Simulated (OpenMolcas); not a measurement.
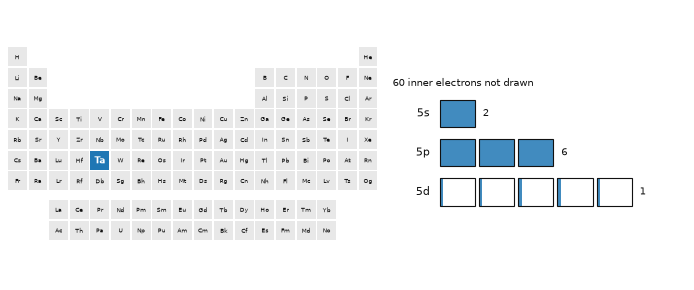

Left, the place of tantalum in the periodic table; right, the outer shells of the leading configuration of the lowest level: a box for each of the 2l + 1 orbitals, shaded by the share of the shell that is filled, with the electron count at the right.

# Run report: Ta⁴⁺ complex, multiconfigurational calculation

Ta⁴⁺ with 6 ligands (Cl; octahedron, 2.44 Å), embedded in Cs2ZrCl6 by model potentials and point charges, whose field is part of the energies. Computed at this level: state-averaged CASSCF, active space 1 electron in the shell 5d, basis ANO-RCC-VTZP on the metal and ANO-RCC-VDZP on the ligands, DKH2 scalar Hamiltonian, spin-orbit coupling by RASSI with atomic mean-field integrals (OpenMolcas).

### Key numbers

```
                                 quantity                                                                 value
                                  outcome                                                             converged
      energy of the lowest spin-free term                                                  −18355.99323 hartree
    energy of the lowest spin-orbit level                                                  −18355.99893 hartree
largest spread among components of a term                                                              0.0 cm⁻¹
                                 hardware  1 thread of Arm Neoverse V2, 24 GiB of memory available, shared host
                                wall time                                                                  32 s
                              peak memory                                                              0.65 GiB
```

### Remarks

Caveats: covalent bonds, ligand orbitals missing from the active space; the geometry is set by hand, with no relaxation.

### The input
```
&GATEWAY
Basis set
Ta.ANO-RCC-VTZP.
Ta1 0.0 0.0 0.0 Angstrom
End of basis
Basis set
Cl.ANO-RCC-VDZP.
L1 2.440000 0.000000 0.000000 Angstrom
L2 0.000000 2.440000 0.000000 Angstrom
L3 0.000000 0.000000 2.440000 Angstrom
End of basis
Basis set
Cs.EMB-AIMP.Seijo.0s.0s.ECP.Cs2ZrCl6.
PseudoCharge
* 4 symmetry-unique lattice sites within 7.6 angstrom
End of basis
Basis set
Cl.EMB-AIMP.Seijo.0s.0s.ECP.Cs2ZrCl6.
PseudoCharge
* 12 symmetry-unique lattice sites within 7.6 angstrom
End of basis
Basis set
Zr.EMB-AIMP.Seijo.0s.0s.ECP.Cs2ZrCl6.
PseudoCharge
* 6 symmetry-unique lattice sites within 7.6 angstrom
End of basis
Symmetry
XYZ
AngMom=0.0 0.0 0.0
AMFI
RICD
XField
1385 Angstrom 0
* Evjen-weighted lattice charges
&SEWARD
&RASSCF
FileOrb=start.orb
Symmetry=1
Spin=2
nActEl=1 0 0
Inactive=42 46
Ras2=5 0
CIRoot=5 5 1
SDav=5
CIMx=300
Iter=150 100
PrWF=0.3
OrbListing=Nothing
MaxOrb=0
LevShft=1.0
>>> COPY $Project.JobIph JOB001
&RASSI
NrOfJobIphs=1 5
1 2 3 4 5
IphNames
JOB001
EJob
SpinOrbit
DIPRint=1.0
SOCoupling=1000.0
Subsets=2
Property=9
'ANGMOM' 1 'ANGMOM' 2 'ANGMOM' 3 'MLTPL  1' 1 'MLTPL  1' 2 'MLTPL  1' 3
'AMFI' 1 'AMFI' 2 'AMFI' 3
SOProperty=3
'ANGMOM' 1 'ANGMOM' 2 'ANGMOM' 3
```

The file start.orb holds starting orbitals from an earlier step. A driver script formed the levels outside the program, from RASSI's spin-orbit matrix and the active-space energies, averaged over the components of each term or state.

Launched with:
```bash
OMP_NUM_THREADS=1 MOLCAS_MEM=2457 MOLCAS_PROJECT=a pymolcas a.inp > a.log  # once for each step of the input, in one work folder
```

### Log (extracts)
```
--- SEWARD ---
Basis set label: TA.ANO-RCC...8S7P5D3F2G1H.

      Electronic valence basis set:
      ------------------
      Associated Effective Charge  73.000000 au
      Associated Actual Charge     73.000000 au
      Nuclear Model: Point charge

      Shell  nPrim  nBasis  Cartesian Spherical Contaminant
         s      24       8        X
         p      21       7        X
         d      15       5                 X
         f      11       3                 X
         g       4       2                 X
         h       2       1                 X
                  Relativistic Douglas-Kroll-Hess integrals:
                    - DKH order of Hamiltonian: 2
                    - DKH order of Properties : 0
                  Atomic mean-field integrals
--- RASSCF ---
Wave function specifications:
      -----------------------------

      Number of closed shell electrons         176
      Number of electrons in active shells       1
      Max number of holes in RAS1 space          0
      Max nr of electrons in RAS3 space          0
      Number of inactive orbitals               88
      Number of active orbitals                  5
      Number of secondary orbitals             119
      Spin quantum number                      0.5
      State symmetry                             1
Orbital specifications:
      -----------------------

      Symmetry species                           1   2
                                                ag  au
      Frozen orbitals                            0   0
      Inactive orbitals                         42  46
      Active orbitals                            5   0
      RAS1 orbitals                              0   0
      RAS2 orbitals                              5   0
      RAS3 orbitals                              0   0
      Secondary orbitals                        58  61
      Deleted orbitals                           0   0
      Number of basis functions                105 107
      Number of CSFs                             5
      Number of root(s) required                 5
      Iter CI   SX   CI       RASSCF       Energy    max ROT     max BLB   max BLB  Level Ln srch  Step   QN
          iter iter root      energy       change     param      element    value   shift minimum  type update
 Nr of preliminary CI iterations:   1
      Total energies have been shifted. Add               -18000.00 au
        1   1   15    0  -354.88933190    0.00E+00  -1.05E-01*  42  45 1  3.12E-01*  0.98   0.00    SX    NO
        2   1   16    0  -355.62361144   -7.34E-01* -9.48E-02   42  45 1  2.30E-01*  0.74   0.00    SX    NO
        3   1   15    0  -355.86498850   -2.41E-01* -5.00E-02   42  45 1  1.20E-01*  0.70   0.00    SX    NO
        4   1   15    0  -355.91847815   -5.35E-02* -2.21E-02   13  50 2 -5.83E-02*  0.74   0.00    SX    NO
        5   1   15    0  -355.93360640   -1.51E-02*  2.69E-02   11  48 2  4.82E-02*  0.74   1.29    QN   YES
        6   1   14    0  -355.94226002   -8.65E-03*  1.22E-02   11  48 2  8.55E-03*  0.74   1.20    QN   YES
        7   1   13    0  -355.94286431   -6.04E-04*  5.78E-03   20  57 1 -2.52E-03*  0.74   1.35    QN   YES
        8   1   12    0  -355.94296894   -1.05E-04* -1.28E-03   20  57 1 -1.04E-03*  0.74   1.27    QN   YES
        9   1   10    0  -355.94298163   -1.27E-05*  2.88E-04   20  57 1 -3.18E-04*  0.74   1.23    QN   YES
       10   1    9    0  -355.94298292   -1.29E-06* -1.41E-04   20  57 1 -9.80E-05   0.74   1.27    QN   YES
       11   1    8    0  -355.94298310   -1.77E-07* -6.37E-05   42  45 1  5.63E-05   0.74   1.31    QN   YES
       12   1    7    0  -355.94298313   -3.16E-08*  2.15E-05   42  45 1  2.42E-05   0.74   1.33    QN   YES
       13   1    6    0  -355.94298313   -6.47E-09  -1.06E-05   33  44 1  1.18E-05   0.74   1.41    QN   YES
      Convergence after 13 iterations
       14   1    6    0  -355.94298314   -1.86E-09  -1.06E-05   33  44 1  5.80E-06   0.74   1.41    QN   YES
      Natural orbitals and occupation numbers for root  1
      sym 1:   0.000000   0.000000   0.000000   1.000000  -0.000000
      Natural orbitals and occupation numbers for root  2
      sym 1:   0.000000   1.000000   0.000000   0.000000   0.000000
      Natural orbitals and occupation numbers for root  3
      sym 1:   1.000000   0.000000   0.000000   0.000000   0.000000
::    RASSCF root number  1 Total energy: -18355.99322829
::    RASSCF root number  2 Total energy: -18355.99322829
::    RASSCF root number  3 Total energy: -18355.99322829
::    RASSCF root number  4 Total energy: -18355.86761540
::    RASSCF root number  5 Total energy: -18355.86761540
--- RASSI ---
SPIN-FREE ENERGIES:
  (Shifted by EMIN (a.u.) =     -18355.9932282923)

 SF State       Relative EMIN(au)   Rel lowest level(eV)    D:o, cm**(-1)

     1             0.0000000000        0.0000000000              0.0000
     2             0.0000000000        0.0000000000              0.0000
     3             0.0000000000        0.0000000000              0.0000
     4             0.1256128892        3.4181008443          27568.8425
     5             0.1256128892        3.4181008443          27568.8425
     Dipole printing threshold changed to   1.00000000E+00
Eigenvalues of complex Hamiltonian:
   -----------------------------------
  (Shifted by EMIN (a.u.) =     -18355.9932282923)

 SO State       Relative EMIN(au)   Rel lowest level(eV)    D:o, cm**(-1)

     1            -0.0057033031        0.0000000000              0.0000
     2            -0.0057033031        0.0000000000              0.0000
     3            -0.0057033031        0.0000000001              0.0000
     4            -0.0057033031        0.0000000001              0.0000
     5             0.0093718721        0.4102164154           3308.6185
     6             0.0093718721        0.4102164154           3308.6185
     7             0.1266302562        3.6009795932          29043.8591
     8             0.1266302562        3.6009795932          29043.8591
     9             0.1266302561        3.6009795928          29043.8591
    10             0.1266302561        3.6009795928          29043.8591
Weights of the five most important spin-orbit-free states for each spin-orbit state.

 SO State  Total energy (au)           Spin-free states, spin, and weights
 -------------------------------------------------------------------------------------------------------
    1        -0.005703       2 0.5  0.5610    3 0.5  0.4202    1 0.5  0.0110    4 0.5  0.0049    5 0.5  0.0028
    2        -0.005703       2 0.5  0.5277    3 0.5  0.4616    4 0.5  0.0054    1 0.5  0.0030    5 0.5  0.0023
    3        -0.005703       1 0.5  0.6585    3 0.5  0.1999    2 0.5  0.1339    5 0.5  0.0054    4 0.5  0.0023
    4        -0.005703       1 0.5  0.6505    3 0.5  0.2413    2 0.5  0.1005    5 0.5  0.0049    4 0.5  0.0028
    5         0.009372       3 0.5  0.3333    1 0.5  0.3333    2 0.5  0.3333    4 0.5  0.0000    5 0.5  0.0000
    6         0.009372       3 0.5  0.3333    1 0.5  0.3333    2 0.5  0.3333    4 0.5  0.0000    5 0.5  0.0000
    7         0.126630       5 0.5  0.8298    4 0.5  0.1625    2 0.5  0.0051    1 0.5  0.0018    3 0.5  0.0008
    8         0.126630       5 0.5  0.8298    4 0.5  0.1625    2 0.5  0.0051    1 0.5  0.0018    3 0.5  0.0008
    9         0.126630       4 0.5  0.8298    5 0.5  0.1625    3 0.5  0.0043    1 0.5  0.0033    2 0.5  0.0001
   10         0.126630       4 0.5  0.8298    5 0.5  0.1625    3 0.5  0.0043    1 0.5  0.0033    2 0.5  0.0001
 -------------------------------------------------------------------------------------------------------
```

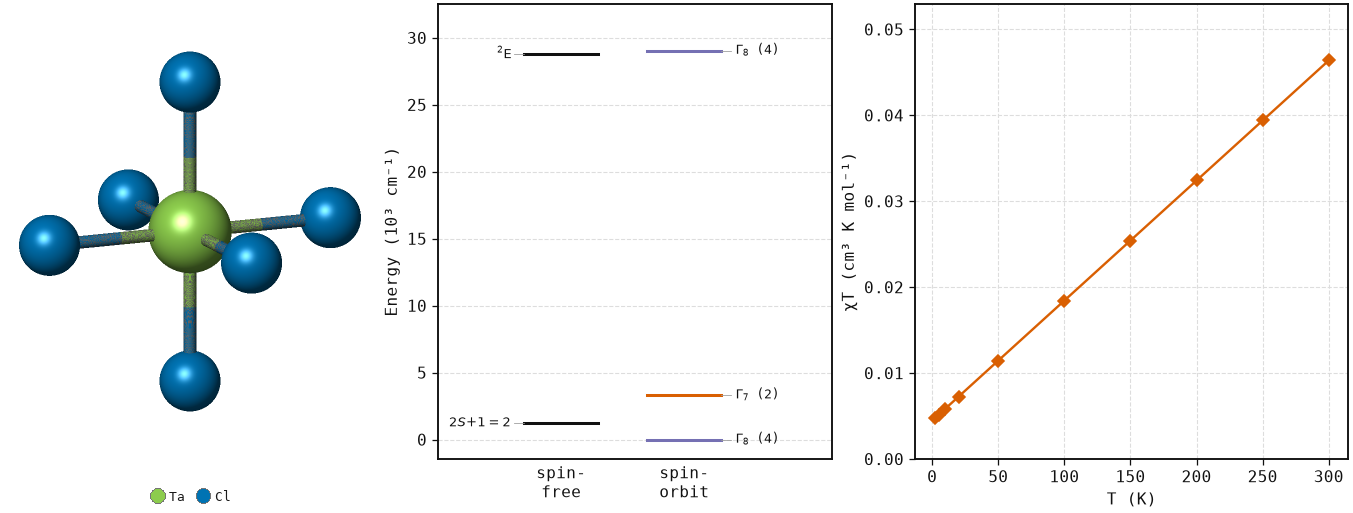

Ta⁴⁺ (5d) as a dopant in Cs₂ZrCl₆, a cluster with its 6 nearest Cl⁻ at 2.440 Å (octahedron) embedded in model potentials and point charges; the geometry was set, not optimised, and its levels and susceptibility. Labels give the representation in O, Td, D4 or D3 as the site allows (double group for half-integer spin) where it could be assigned and, in brackets, the degeneracy; spin-free states, where drawn, share the zero of the spin-orbit levels. Powder susceptibility by Van Vleck's formula. The ground level is Γ₈, 4-fold degenerate, 100 % from states of spin multiplicity 2. The next level lies at 3,310 cm⁻¹ (Γ₇). A ligand-field fit to the spin-free states gives |10Dq| = 27,600 cm⁻¹. χT is close to 0 cm³ K mol⁻¹ at 2 K and 0.0464 at 300 K, an effective moment of 0.61 μB. The active orbitals hold 71 to 86 % metal character (Löwdin), and the Mulliken charge of the metal is +1.16.
